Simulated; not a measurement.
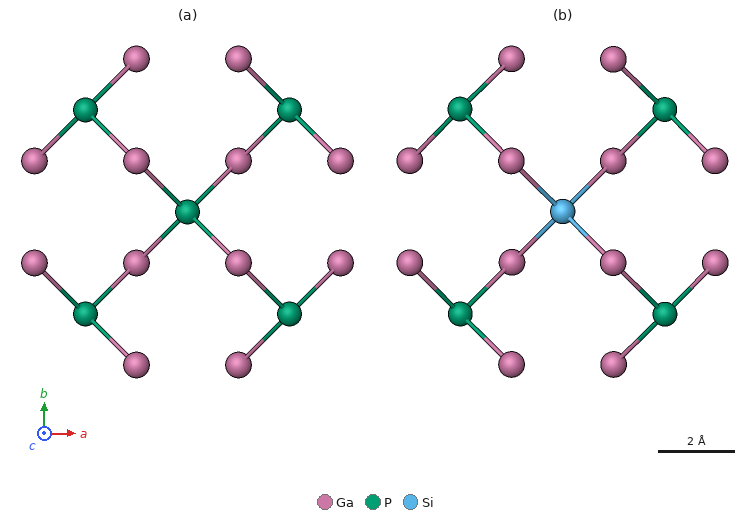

Left: perfect GaP. Right: the same region with one point defect, after relaxing the atoms in a supercell of 64 sites. A ball-and-stick model of the atoms within 4.6 Å of one point, in a slice 4.2 Å thick across the line of sight, seen along the c axis.

Computed with DFT, PBEsol, PAW, plane waves. Set-up: plane-wave cutoff 420 eV; k-point mesh 1 × 1 × 1; mesh shifted by (0.25, 0.25, 0.25); no spin polarisation. Fermi-Dirac smearing of 0.01 eV. A uniform background neutralises the charged cell. The axes drawn are those of the host's conventional cell.

**What kind of defect was made?**

A phosphorus atom is replaced by silicon.

The charge state of the cell is −1.

**How does the lattice respond?**

In the host the P atom has 4 Ga at 2.35 Å; the Si atom ends with 4 Ga at 2.34 Å. Of the host's atoms, a phosphorus atom moves furthest from its site, by 0.02 Å.

Limits of the set-up: the cell is charged, on a uniform background, and energies carry no finite-size correction.

Time and hardware: the run behind this (64 atoms in its input, 3 SCF iterations) took 3.3 s of wall time on one NVIDIA GB200 GPU, with 8 threads of Arm Neoverse V2. The machine was shared, and the program was a development build.
